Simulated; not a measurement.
# C2H6Si: atomisation energy from a Python script

The task is an atomisation energy, for C2H6Si.

All numbers are computed with an electronic-structure code through its Python package. Level of theory: CCSD(T)/6-31G*.

**1. The system**

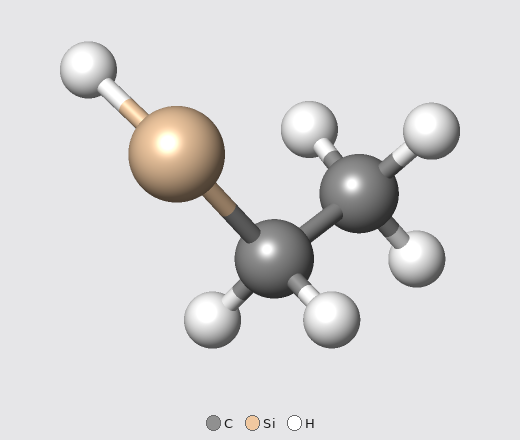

The starting structure, viewed from a chosen angle; carbon grey, silicon light orange, hydrogen white.

c2h6si.xyz, read by the script:

```xyz
9

C    -0.56570    0.45460   -0.59700
C     0.34820   -0.58590   -0.14650
Si    1.39660   -0.13310    1.29430
H    -1.12510    0.15330   -1.46640
H    -0.07930    1.39730   -0.93870
H    -1.31520    0.79300    0.18490
H     1.02430   -0.85600   -0.98370
H    -0.18610   -1.46260    0.10290
H     0.59080    0.19310    2.53310
```

**2. The code**

c2h6si_tae.py reads:

```python
"""Atomisation energy of C2H6Si at the given geometry."""

from collections import Counter

import dft as az


def total_energy(molecule, charge=0, unpaired=0):
    calc = molecule.calculation().basis(gaussian="6-31G*").correlation("ccsd_t")
    if charge:
        calc = calc.charge(charge)
    if unpaired:
        calc = calc.spin("collinear", total=unpaired)
    return calc.run().report["free_energy_ev"]

system = az.Crystal.molecule_from_extxyz("c2h6si.xyz")

# Hund ground states
unpaired = {"C": 2, "Si": 2, "H": 1}
counts = Counter(site.symbol for site in system.cartesian_sites)
atom_energy = {s: total_energy(az.Crystal.molecule().atom(s, (0, 0, 0)), 0, unpaired[s]) for s in counts}
whole = total_energy(system, 0, 0)
for s, e in atom_energy.items():
    print(f"{s:2s} x{counts[s]}  {e:14.5f} eV")
print(f"C2H6Si: {whole:.5f} eV")
split = sum(counts[s] * e for s, e in atom_energy.items()) - whole
print(f"atomisation energy (no zero-point term): {23.060548 * split:.1f} kcal/mol, {split / sum(counts.values()):.3f} eV an atom")
```

**3. What the engine is handed**

The engine receives this input (first run):

```yaml
crystal:
  periodic: [false, false, false]
  atoms:
    - { symbol: C, position_ang: [0.0, 0.0, 0.0] }
basis:
  gaussian:
    orbitals: "6-31G*"
magnetization:
  spin_polarized: true
  initial_magnetization: 2.0
correlation:
  method: ccsd_t
```

**4. Running it**

On the command line:

```bash
$ python c2h6si_tae.py
```

Output:

```text
C  x2     -1027.30433 eV
Si x1     -7861.07413 eV
H  x6       -13.55761 eV
C2H6Si: -10025.95791 eV
atomisation energy (no zero-point term): 667.1 kcal/mol, 3.214 eV an atom
```

It took 2.2 s on 1 thread of Arm Neoverse V1, shared host; peak memory 0.2 GiB.

**5. Inputs of later runs**

The engine's inputs for the other runs:

Run 2, against run 1:

```diff
@@ -4 +4 @@
-    - { symbol: C, position_ang: [0.0, 0.0, 0.0] }
+    - { symbol: Si, position_ang: [0.0, 0.0, 0.0] }
```

Run 3, against run 1:

```diff
@@ -4 +4 @@
-    - { symbol: C, position_ang: [0.0, 0.0, 0.0] }
+    - { symbol: H, position_ang: [0.0, 0.0, 0.0] }
@@ -10 +10 @@
-  initial_magnetization: 2.0
+  initial_magnetization: 1.0
```

Run 4, against run 1:

```diff
@@ -4 +4,9 @@
-    - { symbol: C, position_ang: [0.0, 0.0, 0.0] }
+    - { symbol: C, position_ang: [-0.5657, 0.4546, -0.597] }
+    - { symbol: C, position_ang: [0.3482, -0.5859, -0.1465] }
+    - { symbol: Si, position_ang: [1.3966, -0.1331, 1.2943] }
+    - { symbol: H, position_ang: [-1.1251, 0.1533, -1.4664] }
+    - { symbol: H, position_ang: [-0.0793, 1.3973, -0.9387] }
+    - { symbol: H, position_ang: [-1.3152, 0.793, 0.1849] }
+    - { symbol: H, position_ang: [1.0243, -0.856, -0.9837] }
+    - { symbol: H, position_ang: [-0.1861, -1.4626, 0.1029] }
+    - { symbol: H, position_ang: [0.5908, 0.1931, 2.5331] }
@@ -8,3 +15,0 @@
-magnetization:
-  spin_polarized: true
-  initial_magnetization: 2.0
```

**6. What each run gave**

One row for each of the 4 runs:

```
run  system  unpaired or total moment  energy (eV)  <S²>  iterations in all  CPU time (s)
  1       C                         2   -1027.3043  2.00                 66          0.15
  2      Si                         2   -7861.0741  2.01                 66          0.18
  3       H                         1     -13.5576  0.75                 14          0.03
  4  C2H6Si                   not set  -10025.9579  0.00                 21           1.4
```

Totals carry meaning only in balanced differences at one level of theory.

**7. What came out**

```
                         quantity           value
atomisation energy, no zero point  667.1 kcal/mol
                    runs compared               4
```

Zero-point motion and spin-orbit terms of the atoms are left out, and both would lower it. 667.1 kcal/mol from the electronic energies, without the zero-point term. What to keep in mind:
- The geometry is a force-field or estimated start, not a minimum of this method, and the basis set is short of its limit. All parts are taken at fixed geometry, without zero-point energy.
- In double-zeta sets correlated atomisation energies come out some 10 to 15 % low.
